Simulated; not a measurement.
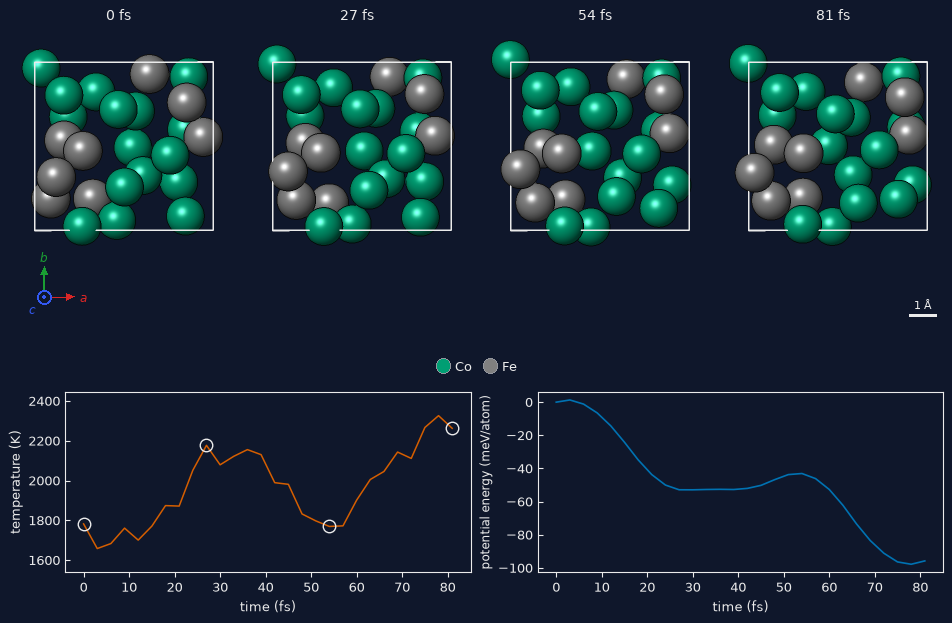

First-principles dynamics of an amorphous cell of composition FeCo$_{2}$ (24 atoms in the cell), 81 fs long. It starts from the last geometry of an earlier run, with fresh velocities. Frames and the history of the run. Style: spheres-only. Shown: the simulation cell, along the c axis.

Method: DFT PBE, scalar-relativistic, plane waves, PAW. Set-up: plane-wave cutoff 420 eV; k-point mesh 1 × 1 × 1; Fermi-Dirac smearing 0.16 eV; set temperature 1860 K; time step 3 fs.

Question: What happens in this trajectory?

Answer: Root-mean-square distances from the starting positions over the second half, with the common drift of all atoms taken out: Fe 0.43 Å, Co 0.43 Å. The run lasts only 81 fs, too short to tell vibration from diffusion. Over the second half the temperature averages 2015 K (spread ±182 K). The potential energy still changes at the end, so equilibrium isn't shown. The potential energy in the second half lies on average 66.7 meV per atom below the first frame. The mean pressure there is 6.8 GPa.

Limits of the set-up: the k-point mesh may be coarse for a cell with partly filled bands; the periodic images lie only 6.3 Å apart, so the values are limited by the cell's size.

Time and hardware: the PBE dynamics run behind this (24 atoms in its input) took 7.3 min (wall time) on 2 threads of AMD EPYC (Zen 3), with a peak memory of 0.72 GiB. Launch command: `dft run input.yaml --threads 2 --pin off --max-ram 5120MiB --backend cpu --events-out ev --progress --plain --runs-dir out`. The host was shared, and the program was a development build.
